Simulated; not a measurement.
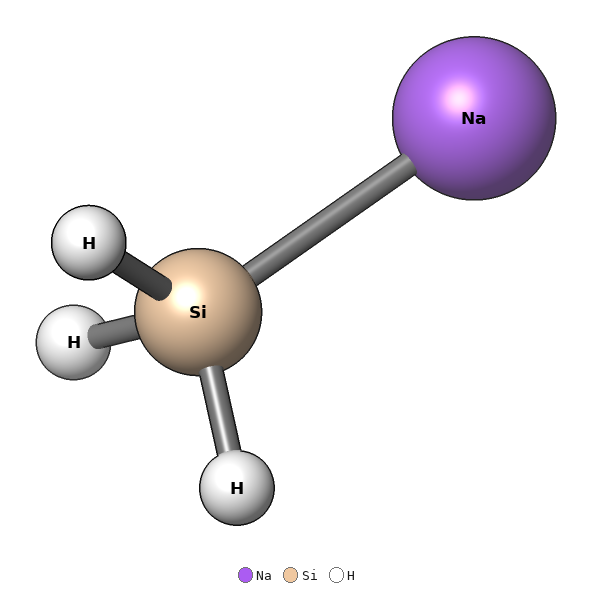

The picture comes from a calculation with the program.

A ball-and-stick model of a molecule.

**Which formula does it have?**

H3NaSi, 5 atoms: 3 hydrogen, 1 sodium and 1 silicon.

**Count the bonded pairs by element.**

3 Si–H, 1 Na–Si.

**What is its SMILES?**

[Na][SiH3]

**Name functional groups in it.**

Among them: Si–H bond.

Timing: the PBE0-D4/def2-TZVP relaxation behind this (5 atoms in its input) took 7.5 s on 2 threads of Arm Neoverse V1. The host was shared with other jobs. The program was a development build.
